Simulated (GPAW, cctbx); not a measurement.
# MnF₂: does the functional change the density? PBE, LDA and r²SCAN

MnF₂, tetragonal, space group P4₂/mnm (No. 136), a = 4.929 Å and c = 3.345 Å. The same cell was run with PBE, LDA and r²SCAN in GPAW, and the bars show how far three structure factors of the conventional cell lie from those by PBE. The geometry is the one relaxed with PBE. The run is spin-polarised and started ferromagnetic. Core electrons are frozen as in free atoms, for r²SCAN as in those by PBE.

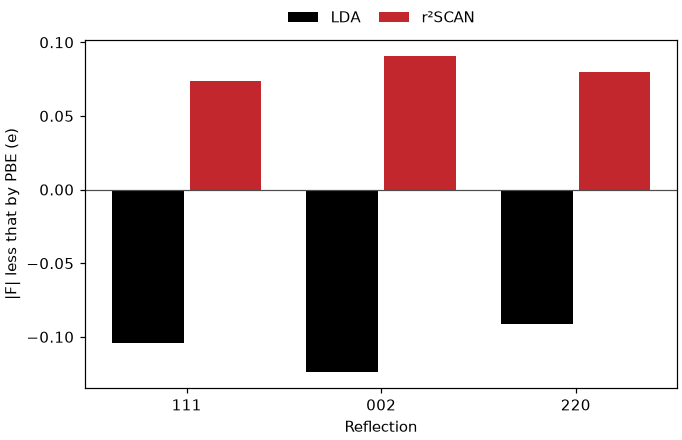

| functional | F(111) (e) | F(002) (e) | F(220) (e) |
| --- | --- | --- | --- |
| PBE | 23.934 | 52.223 | 45.145 |
| LDA | 23.830 | 52.099 | 45.054 |
| r²SCAN | 24.008 | 52.314 | 45.225 |

The largest difference is −0.124 e, by LDA on 002. For comparison, bonding itself changes |F| of 002 by 0.515 e with PBE, so the choice of functional is a small correction to it.

Values given without a source come from calculations.

Measured cost of the runs behind these results (MnF2), on shared hosts:

| program | run | level | atoms | k-mesh | cutoff | hardware | runs | wall time |
| --- | --- | --- | --- | --- | --- | --- | --- | --- |
| GPAW | SCF and density | PBE, spin-polarised | 6 | 6×4×4 | 550 eV | 4 MPI ranks of Intel Xeon Platinum 8488C (Sapphire Rapids) | 1 | 23 s |
| GPAW | SCF and density | LDA, spin-polarised | 6 | 6×4×4 | 550 eV | 4 MPI ranks of Intel Xeon Platinum 8488C (Sapphire Rapids) | 1 | 21 s |
| cctbx | structure factors | – | – | – | – | 1 thread of Intel Xeon Platinum 8488C (Sapphire Rapids) | 2 | 0.22 s each |
| GPAW | SCF and density | r2SCAN, spin-polarised | 6 | 6×4×4 | 550 eV | 4 MPI ranks of Intel Xeon Platinum 8488C (Sapphire Rapids) | 1 | 97 s |

Each time is that of one step. Some steps read the files of earlier runs, which need not all be listed here.
